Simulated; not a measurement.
# TaAl3O: what a guessed cell relaxes into, part 2 of 3

Aim: relax a trial structure of TaAl3O and see where it ends.

DFT PBE, scalar-relativistic, plane waves, PAW.

**4. A loose first relaxation**

File input.yaml:

```yaml
crystal:
  lattice:
    - [2.25642878, 1.30274976, 4.37030928]
    - [-2.25642878, 1.30274976, 4.37030928]
    - [0.0, -2.60549952, 4.37030928]
  atoms:
    - { symbol: Ta, position: [0.0, 0.0, 0.0] }
    - { symbol: Al, position: [0.0, 0.0, 0.5] }
    - { symbol: Al, position: [0.5, 0.0, 0.0] }
    - { symbol: Al, position: [0.0, 0.5, 0.0] }
    - { symbol: O, position: [0.5, 0.5, 0.5] }
basis:
  ecutwfc: 420
kpoints:
  mp_grid: { grid: [6, 6, 6] }
hamiltonian:
  xc: pbe
scf:
  occupations: { method: gaussian, width: 0.1 }
  lower_state_search: "off"
output:
  forces: true
  stress: true
  eigenvalues: true
relax:
  adjacent_minimum: "off"
  f_tol: 0.04
  max_steps: 70
  cell: { stress_tol: 0.4 }
```

The run is started by

```
$ dft run input.yaml --threads 1 --pin off --max-ram 2560MiB --backend cpu --events-out ev --progress --plain --runs-dir out
```

What it wrote:

```text
Warning: RAYON_NUM_THREADS=1 ignored (pool sized by the plan → 1); use --threads N
Engine: dft, aarch64-unknown-linux-gnu
Pseudopotentials: kind: paw
Pseudopotential: Ta, paw, valence charge 13, recommended cutoff 420 eV (normal), Ta.paw
Pseudopotential: Al, paw, valence charge 3, recommended cutoff 420 eV (normal), Al.paw
Pseudopotential: O, paw, valence charge 6, recommended cutoff 420 eV (normal), O.paw
Functional definition: PBE
  parameter kappa = 0.804
  parameter beta = 0.06672455060314922
  exchange = pbe_x(kappa = kappa, mu = beta*pi^2/3)
  correlation = pbe_c(beta = beta)
Crystal: 5 atoms, lattice volume = 77.081 Å³
Basis set: ecut = 420 eV, 1533 PW (Γ), exchange–correlation on 72×72×72 points (8 copies of the dense FFT grid, shifted against one another)
Bands: 19, of which v1, the nominal top of the filled ones, is band 14 counted from 1 (13 counted from 0)
Symmetry: 12 space group operations
Space group: R-3m (ITA 166), of the structure as read, at distance tolerance 4.3e-5 Å
k-points: 32 of 216
Non-local potential: Ta, projectors of the file, l = 0: 3, l = 1: 2, l = 2: 2, l = 3: 1
Non-local potential: Al, projectors of the file, l = 0: 2, l = 1: 2, l = 2: 1
Non-local potential: O, projectors of the file, l = 0: 2, l = 1: 2, l = 2: 1
PAW form: soft (Blöchl's): semilocal exchange-correlation on the pseudo side does not see the compensation charge
PAW one-centre angular grid: Ta, 590 points (default); XC on 64 Gauss nodes
PAW one-centre angular grid: Al, 110 points (default); XC on 64 Gauss nodes
PAW one-centre angular grid: O, 110 points (default); XC on 64 Gauss nodes
Initial density: superposition of atomic densities (neutral atoms: chi_scale 0, normalization atom), corrected by the library's trained network
Initial wavefunctions: pseudopotential atomic-orbital guess
Functional: x = pbe(κ = 0.804, μ = 0.2195149727645171), c = pbe(β = 0.06672455060314922)
SCF iter   1: F=—  HF=-12103.839733 eV  |F-HF|=—  |Δ(HF+E_count)|=         —  Δρ=9.90e-3  dr2=1.69e-1  ethr=1.77e-3  ⟨swp⟩=6.6  Hψ=3486  notcnv=0
preconditioner: auto → Kerker (q_TF=auto, 2.305 Å⁻¹)  [metal: Δε(μ)=0.014 eV  Ē_g=5.774 eV  σ=0.100 eV  W_gap=0.08  n_scr=14 (ndim 8)  ℏωp=17.9 eV  f_vac=0.000  D(μ)=2.91/eV (n_scr^D=20)]
SCF iter   2: F=—  HF=-12103.816747 eV  |F-HF|=—  |Δ(HF+E_count)|=   2.30e-2  Δρ=5.35e-3  dr2=5.52e-2  ethr=6.05e-4  ⟨swp⟩=1.2  Hψ=870  notcnv=0
SCF iter   3: F=—  HF=-12103.804996 eV  |F-HF|=—  |Δ(HF+E_count)|=   1.18e-2  Δρ=9.31e-4  dr2=1.95e-3  ethr=1.97e-4  ⟨swp⟩=2.4  Hψ=805  notcnv=0
SCF iter   4: F=—  HF=-12103.804579 eV  |F-HF|=—  |Δ(HF+E_count)|=   4.17e-4  Δρ=3.36e-4  dr2=1.69e-4  ethr=6.96e-6  ⟨swp⟩=2.3  Hψ=872  notcnv=0
SCF iter   5: F=—  HF=-12103.804572 eV  |F-HF|=—  |Δ(HF+E_count)|=   6.73e-6  Δρ=1.02e-4  dr2=8.58e-6  ethr=6.03e-7  ⟨swp⟩=2.1  Hψ=816  notcnv=0
SCF iter   6: F=—  HF=-12103.804553 eV  |F-HF|=—  |Δ(HF+E_count)|=   1.91e-5  Δρ=2.50e-5  dr2=3.60e-7  ethr=3.07e-8  ⟨swp⟩=2.0  Hψ=897  notcnv=0  defer=2
SCF iter   7: F=-12103.804553 eV  HF=-12103.804553 eV  |F-HF|=1.32e-8  |Δ(HF+E_count)|=   1.39e-7  Δρ=6.65e-6  dr2=5.37e-8  ethr=3.57e-10  ⟨swp⟩=7.6  Hψ=2989  notcnv=0
SCF 1 converged in 7 iterations: F = -12103.804553 eV  dr2 = 5.37e-8
relax step   1: F+E_penalty+E_count = -12103.80455310 eV  Δ(F+E_penalty+E_count) = +0.000e0 eV  max|allowed force component| = 8.246e-29 eV/Å  Δτ_max = 0.0000 Å  P = +32.696 GPa  Ω = 77.081 Å³  (7 SCF iters, dr2 threshold 1.00e-7 eV, accepted)
Crystal: 5 atoms, lattice volume = 86.383 Å³
Basis set: ecut = 420 eV, 1659 PW (Γ), exchange–correlation on 72×72×72 points (8 copies of the dense FFT grid, shifted against one another)
Initial density: handed on by an earlier stage of this run
Initial wavefunctions: those handed on with the density
iter 1 solved again at ethr=3.09e-3 eV; its pass at ethr=3.10e-3 eV (dr2=8.64e-1 eV) is discarded
SCF iter   1: F=—  HF=-12105.267518 eV  |F-HF|=—  |Δ(HF+E_count)|=         —  Δρ=2.09e-2  dr2=8.53e-1  ethr=3.09e-3  ⟨swp⟩=1.0  Hψ=3822  notcnv=0
preconditioner: auto → Kerker (q_TF=auto, 2.261 Å⁻¹)  [metal: Δε(μ)=0.040 eV  Ē_g=5.458 eV  σ=0.100 eV  W_gap=0.22  n_scr=14 (ndim 8)  ℏωp=17.0 eV  f_vac=0.000  D(μ)=2.94/eV (n_scr^D=20)]
SCF iter   2: F=—  HF=-12105.141067 eV  |F-HF|=—  |Δ(HF+E_count)|=   1.26e-1  Δρ=9.97e-3  dr2=2.42e-1  ethr=3.05e-3  ⟨swp⟩=1.3  Hψ=620  notcnv=0
SCF iter   3: F=—  HF=-12105.079991 eV  |F-HF|=—  |Δ(HF+E_count)|=   6.11e-2  Δρ=1.99e-3  dr2=9.24e-3  ethr=8.64e-4  ⟨swp⟩=2.0  Hψ=987  notcnv=0  defer=5
SCF iter   4: F=—  HF=-12105.078204 eV  |F-HF|=—  |Δ(HF+E_count)|=   1.79e-3  Δρ=8.00e-4  dr2=1.01e-3  ethr=3.30e-5  ⟨swp⟩=2.2  Hψ=907  notcnv=0  defer=5
SCF iter   5: F=—  HF=-12105.078161 eV  |F-HF|=—  |Δ(HF+E_count)|=   4.30e-5  Δρ=2.38e-4  dr2=8.27e-5  ethr=3.62e-6  ⟨swp⟩=2.7  Hψ=947  notcnv=0  defer=5
SCF iter   6: F=—  HF=-12105.078143 eV  |F-HF|=—  |Δ(HF+E_count)|=   1.80e-5  Δρ=5.94e-5  dr2=5.16e-6  ethr=2.96e-7  ⟨swp⟩=2.0  Hψ=825  notcnv=0  defer=5
SCF iter   7: F=-12105.078145 eV  HF=-12105.078145 eV  |F-HF|=4.04e-8  |Δ(HF+E_count)|=   1.90e-6  Δρ=1.28e-5  dr2=2.08e-7  ethr=1.79e-9  ⟨swp⟩=7.7  Hψ=3073  notcnv=0
SCF 2 converged in 7 iterations: F = -12105.078145 eV  dr2 = 2.08e-7
relax step   2: F+E_penalty+E_count = -12105.07814464 eV  Δ(F+E_penalty+E_count) = -1.274e0 eV  max|allowed force component| = 2.609e-29 eV/Å  Δτ_max = 0.0000 Å  P = +14.679 GPa  Ω = 86.383 Å³  energy of the carried Pulay correction = -1.127e-2 eV  (7 SCF iters, dr2 threshold 5.00e-7 eV, accepted)
Crystal: 5 atoms, lattice volume = 95.744 Å³
Basis set: ecut = 420 eV, 1851 PW (Γ), exchange–correlation on 72×72×72 points (8 copies of the dense FFT grid, shifted against one another)
iter 1 solved again at ethr=1.64e-3 eV; its pass at ethr=3.10e-3 eV (dr2=4.58e-1 eV) is discarded
SCF iter   1: F=—  HF=-12105.781642 eV  |F-HF|=—  |Δ(HF+E_count)|=         —  Δρ=1.47e-2  dr2=4.58e-1  ethr=1.64e-3  ⟨swp⟩=1.0  Hψ=4172  notcnv=0
preconditioner: auto → Kerker (q_TF=auto, 2.223 Å⁻¹)  [metal: Δε(μ)=0.020 eV  Ē_g=4.900 eV  σ=0.100 eV  W_gap=0.11  n_scr=14 (ndim 8)  ℏωp=16.1 eV  f_vac=0.000  D(μ)=4.77/eV (n_scr^D=46)]
SCF iter   2: F=—  HF=-12105.717949 eV  |F-HF|=—  |Δ(HF+E_count)|=   6.37e-2  Δρ=7.68e-3  dr2=1.47e-1  ethr=1.64e-3  ⟨swp⟩=1.0  Hψ=608  notcnv=0
SCF iter   3: F=—  HF=-12105.683041 eV  |F-HF|=—  |Δ(HF+E_count)|=   3.49e-2  Δρ=1.42e-3  dr2=4.43e-3  ethr=5.27e-4  ⟨swp⟩=2.1  Hψ=891  notcnv=0
SCF iter   4: F=—  HF=-12105.682704 eV  |F-HF|=—  |Δ(HF+E_count)|=   3.36e-4  Δρ=5.01e-4  dr2=4.51e-4  ethr=1.58e-5  ⟨swp⟩=2.2  Hψ=1111  notcnv=0
SCF iter   5: F=—  HF=-12105.682747 eV  |F-HF|=—  |Δ(HF+E_count)|=   4.28e-5  Δρ=1.32e-4  dr2=3.30e-5  ethr=1.61e-6  ⟨swp⟩=2.5  Hψ=889  notcnv=0
SCF iter   6: F=—  HF=-12105.682765 eV  |F-HF|=—  |Δ(HF+E_count)|=   1.77e-5  Δρ=4.17e-5  dr2=2.89e-6  ethr=1.18e-7  ⟨swp⟩=2.0  Hψ=811  notcnv=0
SCF iter   7: F=-12105.682766 eV  HF=-12105.682767 eV  |F-HF|=6.82e-9  |Δ(HF+E_count)|=   1.59e-6  Δρ=1.06e-5  dr2=2.55e-7  ethr=1.79e-9  ⟨swp⟩=7.2  Hψ=2895  notcnv=0
SCF 3 converged in 7 iterations: F = -12105.682766 eV  dr2 = 2.55e-7
relax step   3: F+E_penalty+E_count = -12105.68276649 eV  Δ(F+E_penalty+E_count) = -6.046e-1 eV  max|allowed force component| = 1.362e-29 eV/Å  Δτ_max = 0.0000 Å  P = +3.527 GPa  Ω = 95.744 Å³  energy of the carried Pulay correction = -2.067e-2 eV  (7 SCF iters, dr2 threshold 5.00e-7 eV, accepted)
[... 11 lines left out ...]
relax step   4: F+E_penalty+E_count = -12105.75640465 eV  Δ(F+E_penalty+E_count) = -7.364e-2 eV  max|allowed force component| = 6.942e-30 eV/Å  Δτ_max = 0.0000 Å  P = +0.740 GPa  Ω = 99.189 Å³  energy of the carried Pulay correction = -2.371e-2 eV  (6 SCF iters, dr2 threshold 5.00e-7 eV, accepted)
[... 10 lines left out ...]
relax step   5: F+E_penalty+E_count = -12105.75907013 eV  Δ(F+E_penalty+E_count) = -2.665e-3 eV  max|allowed force component| = 5.259e-31 eV/Å  Δτ_max = 0.0000 Å  P = +0.840 GPa  Ω = 99.660 Å³  energy of the carried Pulay correction = -2.370e-2 eV  (6 SCF iters, dr2 threshold 5.00e-7 eV, accepted)
[... 11 lines left out ...]
relax step   6: F+E_penalty+E_count = -12105.76533341 eV  Δ(F+E_penalty+E_count) = -6.263e-3 eV  max|allowed force component| = 2.712e-29 eV/Å  Δτ_max = 0.0000 Å  P = +0.041 GPa  Ω = 100.366 Å³  energy of the carried Pulay correction = -2.457e-2 eV  (6 SCF iters, dr2 threshold 5.00e-7 eV, accepted)
[... 11 lines left out ...]
relax step   7: F+E_penalty+E_count = -12105.87511895 eV  Δ(F+E_penalty+E_count) = -1.098e-1 eV  max|allowed force component| = 2.706e-29 eV/Å  Δτ_max = 0.0000 Å  P = +1.313 GPa  Ω = 100.366 Å³  stress off target by 1.51e0 GPa  SCF on the basis re-selected at this cell (its energy is not comparable with the rows above)  (6 SCF iters)
[... 12 lines left out ...]
relax step   8: F+E_penalty+E_count = -12105.88287435 eV  Δ(F+E_penalty+E_count) = -7.755e-3 eV  max|allowed force component| = 6.456e-30 eV/Å  Δτ_max = 0.0000 Å  P = +0.099 GPa  Ω = 102.307 Å³  energy of the carried Pulay correction = -2.035e-3 eV  (6 SCF iters, dr2 threshold 5.00e-7 eV, accepted)
iter 1 solved again at ethr=2.57e-7 eV; its pass at ethr=3.10e-3 eV (dr2=7.21e-5 eV) is discarded
SCF iter   1: F=—  HF=-12105.884793 eV  |F-HF|=—  |Δ(HF+E_count)|=         —  Δρ=1.40e-4  dr2=1.71e-6  ethr=2.57e-7  ⟨swp⟩=3.2  Hψ=5097  notcnv=0
preconditioner: auto → Kerker (q_TF=auto, 2.198 Å⁻¹)  [metal: Δε(μ)=0.042 eV  Ē_g=4.471 eV  σ=0.100 eV  W_gap=0.23  n_scr=14 (ndim 8)  ℏωp=15.6 eV  f_vac=0.000  D(μ)=3.91/eV (n_scr^D=26)]
SCF iter   2: F=—  HF=-12105.884933 eV  |F-HF|=—  |Δ(HF+E_count)|=   1.40e-4  Δρ=6.90e-5  dr2=3.15e-7  ethr=6.10e-9  ⟨swp⟩=2.0  Hψ=869  notcnv=0
SCF iter   3: F=—  HF=-12105.884979 eV  |F-HF|=—  |Δ(HF+E_count)|=   4.65e-5  Δρ=9.31e-6  dr2=3.04e-8  ethr=1.13e-9  ⟨swp⟩=2.0  Hψ=892  notcnv=0
SCF iter   4: F=—  HF=-12105.884980 eV  |F-HF|=—  |Δ(HF+E_count)|=   6.82e-7  Δρ=1.60e-6  dr2=6.89e-9  ethr=1.09e-10  ⟨swp⟩=2.5  Hψ=894  notcnv=0
iter 5 did not close the SCF: its close was put off for the readings that it lacked (scf_convergence_deferred on its scf_iter line)
SCF iter   5: F=-12105.884980 eV  HF=-12105.884980 eV  |F-HF|=0.00e0  |Δ(HF+E_count)|=   5.53e-9  Δρ=3.19e-7  dr2=1.71e-10  ethr=2.46e-11  ⟨swp⟩=2.1  Hψ=840  notcnv=0
SCF iter   6: F=-12105.884980 eV  HF=-12105.884980 eV  |F-HF|=0.00e0  |Δ(HF+E_count)|=  4.37e-11  Δρ=1.04e-7  dr2=1.39e-11  ethr=1.00e-12  ⟨swp⟩=2.2  Hψ=1933  notcnv=0
SCF 9 converged in 6 iterations: F = -12105.884980 eV  dr2 = 1.39e-11
relax step   9: F+E_penalty+E_count = -12105.88498017 eV  Δ(F+E_penalty+E_count) = -2.106e-3 eV  max|allowed force component| = 6.636e-30 eV/Å  Δτ_max = 0.0000 Å  P = +0.106 GPa  Ω = 102.307 Å³  stress off target by 1.54e-1 GPa  SCF on the basis re-selected at this cell (its energy is not comparable with the rows above)  (6 SCF iters)
basis re-selected at this cell: Δ(F+E_penalty+E_count) = -2.106e-3 eV, ΔP = +0.007 GPa vs the last step (what re-selecting the basis moved, of the pressure what is left beyond the Pulay correction that the steps carried, after the strain that the cell walked since its last selection, with what the two solves' SCF thresholds leave and, on support functions, any second-order correction that the steps lacked; it is no measure of the basis error at this ecutwfc). This SCF's stress stands 1.54e-1 GPa from its target on what of the cell is left free (relax.cell.stress_tol is 4.00e-1 GPa) and its largest allowed force component is 6.64e-30 eV/Å (relax.f_tol is 4.00e-2 eV/Å): within both
SCF converged after 6 iterations
Free energy (F): -12105.884980 eV
Harris-Foulkes:  -12105.884980 eV  (|F-HF|=0.00e0)
Internal energy: -12105.865413 eV  (E = F + TS)
E sigma→0 (E₀):  -12105.875197 eV
Entropy (-TS):   -0.019567 eV (-3.913 meV/atom)
Fermi energy:    6.462986 eV
--- Per-component energies (eV) ---
  E_band       = -259.739108
  E_kinetic    = 598.881439
  E_local      = -1604.513225  (includes V_loc(G=0)·N_el)
  E_nonlocal   = 95.939879
  E_hartree    = 592.343548
  E_xc         = -405.881856
  E_vxc        = -377.424051  (∫ρ·V_xc dr)
  E_paw        = -9955.184857  (= ΣΔE_a)
  E_vpaw       = -157.312734  (= ΣTr[D̂ρ^β])
  E_aug_tail   = 0.002388  (compensation charges beyond the density's cutoff)
  E_ewald      = -1427.452729
  E_smearing   = -0.019567  (= −TS)
  E_closure    = -0.000000  (closes the sum)
  Σ components = -12105.884980   (vs F -12105.884980, Δ=0.00e0)
--- Forces (eV/Å), atoms counted from 1 ---
  atom   1  Ta     0.00000000     0.00000000    -0.00000000
  atom   2  Al     0.00000000     0.00000000     0.00000000
  atom   3  Al    -0.00000000    -0.00000000     0.00000000
  atom   4  Al     0.00000000    -0.00000000     0.00000000
  atom   5  O      0.00000000     0.00000000    -0.00000000
  max |Σ_I F_I| component: 8.89e-30 eV/Å
--- Stress (GPa, compression-positive) ---
        0.154087       0.000000      -0.000000
        0.000000       0.154087       0.000000
       -0.000000       0.000000       0.008876
  P = ⅓ Tr σ = 0.1057 GPa (1.057 kbar)
--- Band table (eV; the first three rows and the last of 32) ---
  k-point 0: bands = ["-61.9676", "-28.5981", "-28.5981", "-28.1880", "-10.8372", "-2.0437", "2.1385", "2.1385", "3.2410", "3.7292", "3.7476", "3.7476", "5.2900", "6.4526", "6.4602", "6.4602", "8.1561", "9.0332", "9.0332"]
  k-point 1: bands = ["-61.9676", "-28.5985", "-28.5982", "-28.1882", "-10.8256", "-2.0029", "1.8635", "1.8741", "2.8160", "3.6072", "4.1522", "4.7747", "5.4556", "6.0668", "6.5721", "6.7933", "7.4040", "8.8359", "8.9928"]
  k-point 2: bands = ["-61.9676", "-28.5991", "-28.5983", "-28.1887", "-10.8024", "-1.8999", "1.1031", "1.5175", "3.2539", "3.6688", "4.8203", "5.0426", "5.5181", "6.3129", "6.4196", "6.8738", "7.1287", "8.2771", "8.3624"]
  k-point 31: bands = ["-61.9675", "-28.5987", "-28.5987", "-28.1914", "-10.8242", "-1.0352", "1.1450", "1.9529", "1.9529", "2.4991", "5.2644", "5.3230", "5.3230", "5.4674", "5.4674", "6.7664", "6.7664", "8.2327", "11.0593"]
--- Relaxed structure (7 steps of the walk, 7 accepted, 2 SCFs on fresh bases) ---
  F+E_penalty+E_count = -12105.88498017 eV   max|allowed force component| = 6.636e-30 eV/Å   (the final SCF, on the basis selected at the relaxed cell)
  cell:  # Å, volume = 102.3065 Å³
    - [2.5428135887076557, 1.4680941099394036, 4.56755371032516]
    - [-2.5428135887076557, 1.4680941099394036, 4.56755371032516]
    - [-7.959858175688743e-34, -2.936188219878807, 4.56755371032516]
  atoms:
    - { symbol: Ta, position: [6.830792435878868e-35, -2.84254902276286e-35, -4.937880311096086e-34] }
    - { symbol: Al, position: [0.0, 0.0, 0.5] }
    - { symbol: Al, position: [0.5, 5.551115123125783e-17, 0.0] }
    - { symbol: Al, position: [5.551115123125783e-17, 0.5, 0.0] }
    - { symbol: O, position: [0.5, 0.5, 0.5] }
```

Wall time 36 s (1 thread of Arm Neoverse V1, shared host); peak memory 0.4 GiB.

Relaxation path:

| step | E - E(step 1) (eV/cell) | largest force component (eV/Å) | pressure (GPa) | volume (Å³) |
| --- | --- | --- | --- | --- |
| 1 | 0.0000 | 0.0000 | 32.70 | 77.08 |
| 2 | -1.2736 | 0.0000 | 14.68 | 86.38 |
| 3 | -1.8782 | 0.0000 | 3.53 | 95.74 |
| 4 | -1.9519 | 0.0000 | 0.74 | 99.19 |
| 5 | -1.9545 | 0.0000 | 0.84 | 99.66 |
| 6 | -1.9608 | 0.0000 | 0.04 | 100.37 |
| 7 | -2.0706 | 0.0000 | 1.31 | 100.37 |
| 8 | -2.0783 | 0.0000 | 0.10 | 102.31 |
| 9 | -2.0804 | 0.0000 | 0.11 | 102.31 |

Step 1 is the start. Steps 7, 9 each repeat the geometry before them on a plane-wave basis chosen anew, so the energy can jump there without any move.

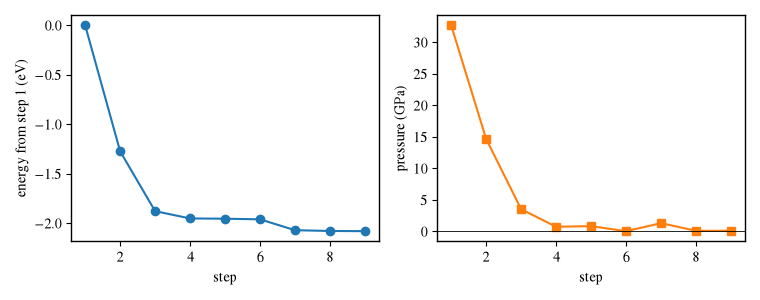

Energy and pressure along the relaxation.

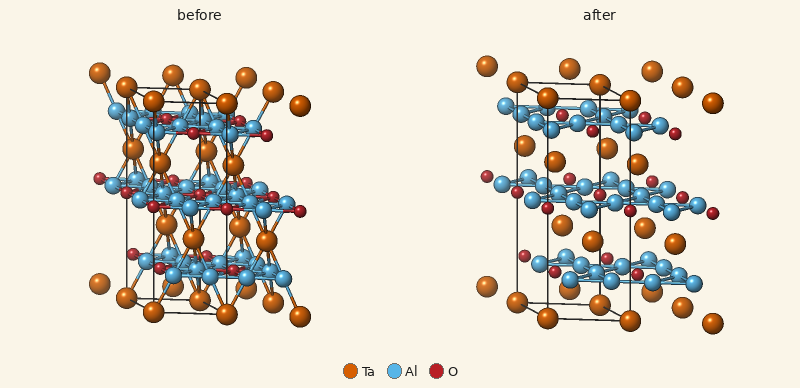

The structure before (left) and after (right) the relaxation, drawn at the same scale.

Lengths and angles in the start's conventional setting:

|  | before | after | change |
| --- | --- | --- | --- |
| a (Å) | 4.513 | 5.086 | +12.7 % |
| b (Å) | 4.513 | 5.086 | +12.7 % |
| c (Å) | 13.111 | 13.703 | +4.5 % |
| volume (Å³/atom) | 15.42 | 20.46 | +32.7 % |
| shortest distance (Å) | 2.256 | 2.543 | +12.7 % |
| space group (0.01 Å) | R-3m | R-3m | same |

Forces and stress were held to the start's 12 operations: a distortion of lower symmetry was not tested.

[end of part 2 of 3]
